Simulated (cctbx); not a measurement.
# Structure factors of TiSe₂: free atoms against the crystal

TiSe₂, trigonal, space group P3̄m1 (No. 164), a = 3.528 Å and c = 6.583 Å. Static structure factors of the conventional cell, from a density by PBE in GPAW (a 450 eV cutoff and 6 × 6 × 3 k-points), are set against those of free spherical atoms at the same places. The cell and the atoms were relaxed with PBE first.

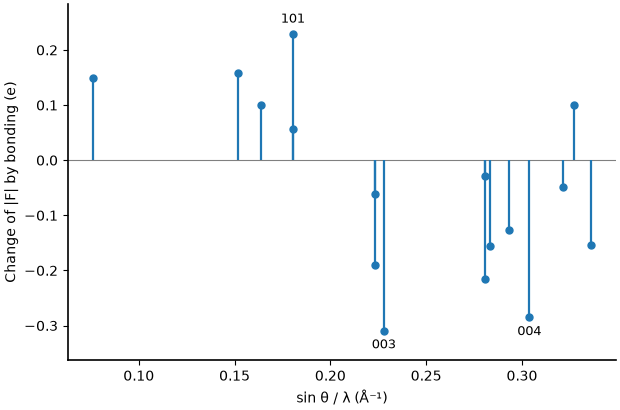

Among the reflections shown the largest change is on 003: |F| goes from 2.64 to 2.33 e, a change of −11.7 %.

| reflection | d (Å) | free atoms (e) | crystal (e) | change (e) |
| --- | --- | --- | --- | --- |
| 001 | 6.583 | 25.62 | 25.77 | 0.150 |
| 002 | 3.292 | 39.88 | 40.03 | 0.159 |
| 100 | 3.055 | 11.41 | 11.51 | 0.100 |
| 101 | 2.772 | 33.68 | 33.91 | 0.229 |
| 1 0 −1 | 2.772 | 62.36 | 62.41 | 0.057 |
| 102 | 2.239 | 33.65 | 33.46 | −0.191 |
| 1 0 −2 | 2.239 | 48.29 | 48.23 | −0.061 |
| 003 | 2.194 | 2.64 | 2.33 | −0.309 |

Unless a measurement is named, the values are calculated.

Measured cost of this study's runs, whether or not they are used above (TiSe2), all on 1 thread of Intel Xeon at 2.80GHz (Skylake/Cascade Lake), shared host:

| program | run | level | atoms | k-mesh | cutoff | wall time |
| --- | --- | --- | --- | --- | --- | --- |
| GPAW | SCF and density | PBE | 3 | 6×6×3 | 450 eV | 17 s |
| cctbx | structure factors | – | – | – | – | 0.35 s |

Each time is that of one step. Some steps read the files of earlier runs, which need not all be listed here.
